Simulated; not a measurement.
C3H7Ga

```xyz
11

C    -0.6356    1.2940   -0.3062
C    -0.8966   -0.0210   -0.0801
C    -0.2202   -0.8635    0.9168
Ga    1.3431   -0.5640   -0.3258
H    -1.0829    1.8172   -1.1539
H    -0.0449    1.8907    0.3961
H    -1.5185   -0.5410   -0.8208
H    -0.0140   -0.3796    1.8796
H    -0.6339   -1.8699    1.0290
H     1.4050   -1.3291   -1.6880
H     2.3638    0.5093    0.1740
```

Geometry: PBE0-D4/def2-SVP.

All numbers below come from isolated molecule in a Gaussian basis; Kohn-Sham density functional theory, functional PBE0.

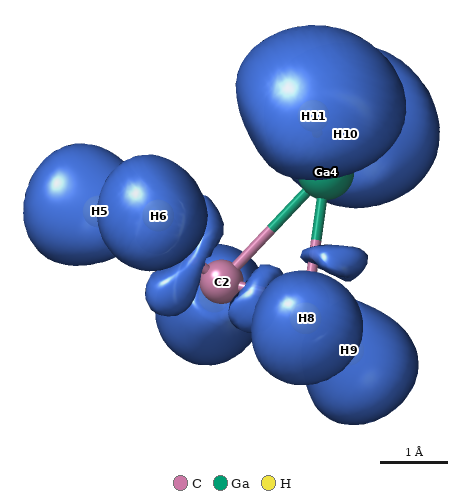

Figure 1. Isosurface of the ELF at 0.8 (blue), seen at a tilt. Only the valence region is drawn (cores and ρ < 0.01 e/Å³ removed).

### Identify the bonds, lone pairs and shells in this picture.

The ELF exceeds this value in two regions between bonded C–C atoms (shared pairs), seven regions around hydrogen nuclei and one region wrapped around C (its valence shell).


C–C (1.36 Å): the ELF peaks at about 0.95 between the atoms; localised, covalent bonding. C–Ga (2.02 Å): the ELF peaks at about 0.85 in the valence shell of C, 0.7 Å from its nucleus, and is about 0.50 at the midpoint.

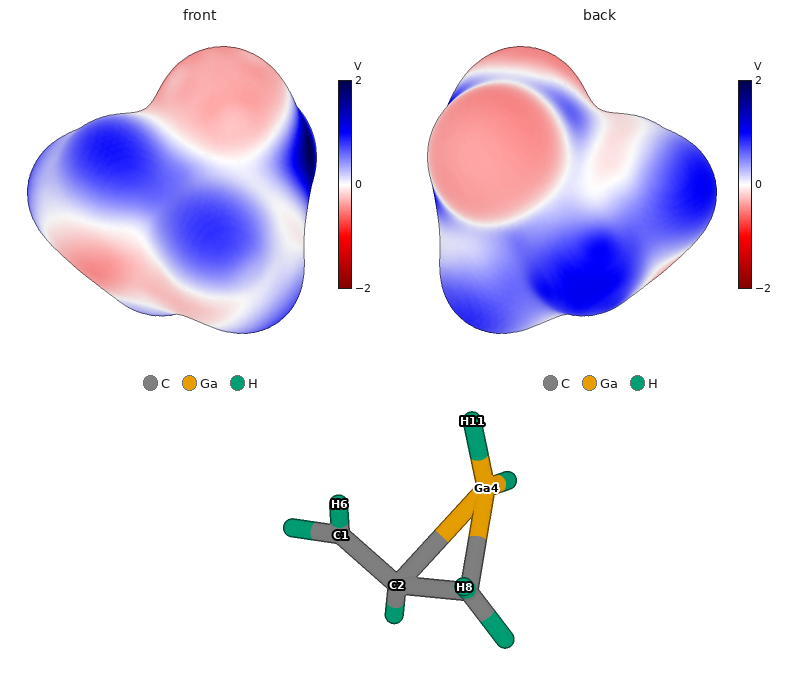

Figure 2. The molecular electrostatic potential painted on the density surface at 0.002 e/bohr³, seen from the front and from behind; red is negative and blue positive. The bare structure is drawn below in the same view.

### Describe the electrostatic potential map.

The most negative region (about −0.5 V) lies over C1, C2, H10 and H11, the most positive (about +1.8 V) over Ga4.

### What dipole moment does the calculation give?

Its dipole moment is 0.93 D.

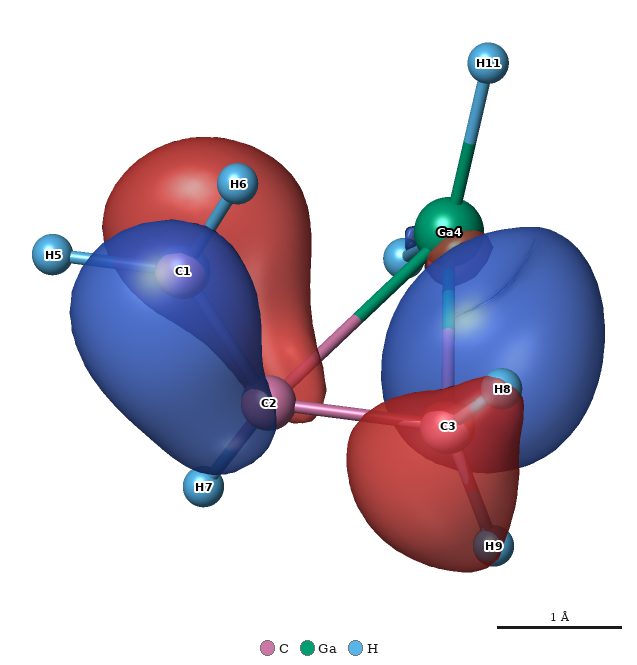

Figure 3. The HOMO at ±0.15 Å⁻³ᐟ² (red and blue are the two phases), seen at a tilt.

### What is the character of this orbital?

By Hirshfeld shares it lies mainly on C3 (about 30 %), C1 (about 25 %), Ga4 (about 20 %) and C2 (about 10 %). Its energy is −6.77 eV.

Timing: the run behind this (11 atoms in its input) took 4.5 s of wall time on 2 threads of Intel Xeon 6975P-C (Granite Rapids). Command: `dft run input.yaml --threads 2 --pin off --max-ram 5220MiB --events-out events.jsonl --progress --plain --runs-dir runs`. The host was shared, and the program was a development build.
